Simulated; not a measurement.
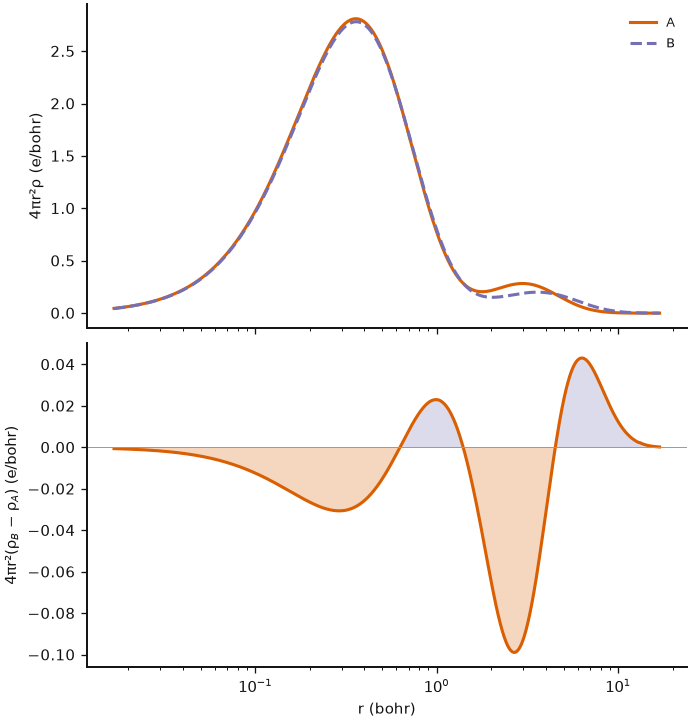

A free Li atom was computed in two configurations: [He] 2p1 (high spin); [He] 2s1 (high spin). Theory: non-relativistic Kohn-Sham, BLYP, spin-polarised, spherical densities, point nucleus (computed with the in-house radial solver).

The plot shows both radial densities and the radial density of run B less that of run A; on the logarithmic r axis, areas aren't charges.

Q: Which run is A and which is B? Where does the charge move?

Answer: A is [He] 2s1 (high spin); B is [He] 2p1 (high spin). B holds 0.19 electrons more than A where the difference is positive (most at r = 6.3 bohr) and 0.19 electrons fewer where it is negative (most at r = 2.7 bohr), with no net change. The energy of B less that of A is 1.87 eV.

Time and hardware: two timed runs behind this took 0.05 s of wall time each, on one thread (processor not recorded).
